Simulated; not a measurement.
# Electron bands of 1T-SnBr₂ monolayer

1T-SnBr₂ monolayer; a = 4.300 Å in the plane. These bands were taken from a PBE calculation by the program (a plane-wave cutoff of 420 eV and 18 × 18 × 1 k-points). Zero is the top of the valence band.

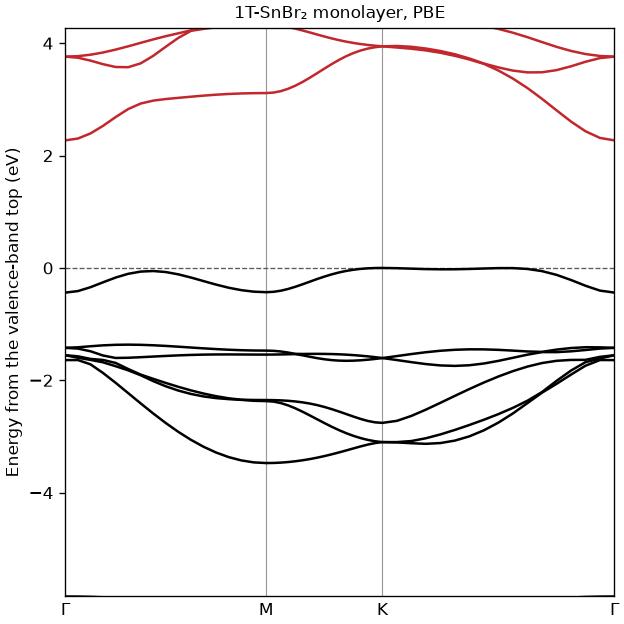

On the lines shown, the highest filled state is at K, the lowest empty one at Γ. That makes an indirect gap of 2.27 eV. Vertical transitions start at 2.71 eV, at Γ. Another maximum, between Γ and K (about 50 % of the way from Γ), lies only 3 meV lower. The uppermost valence band stands alone and spans 0.4 eV. A gap of 0.9 eV parts them from the next set. Gaps from PBE tend to fall short of measured ones, often by a third or more. Spin–orbit coupling is left out.

The run (SCF, bands and DOS, PBE-D3(BJ), SnBr2, 3 atoms, k-mesh 18×18×1, cutoff 420 eV) took 21 s on 2 threads of Arm Neoverse V2, shared host.
